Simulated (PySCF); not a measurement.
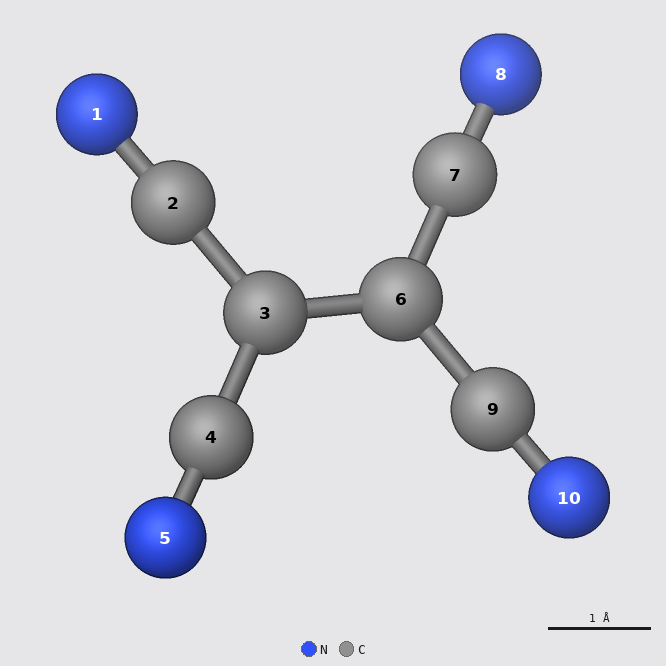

Orthographic view with a scale bar. The geometry was computed by an optimisation with PBE0-D3(BJ)/def2-SVP. No frequency run is at hand to confirm it as a minimum.

Reconstruct the coordinates (Å) as seen: x to the right, y up, z towards the viewer, origin at the mean of the atomic positions.

```xyz
10
C6N4
N   -2.33   1.89  -0.17
C   -1.58   1.02  -0.03
C   -0.67  -0.07   0.14
C   -1.20  -1.30   0.64
N   -1.65  -2.28   1.04
C    0.67   0.07  -0.14
C    1.20   1.30  -0.64
N    1.65   2.28  -1.04
C    1.58  -1.02   0.03
N    2.33  -1.89   0.17
```

Cost: the PBE0-D3(BJ)/def2-SVP geometry optimisation behind this (10 atoms in its input) took 36 s of wall time on one thread (processor not recorded).
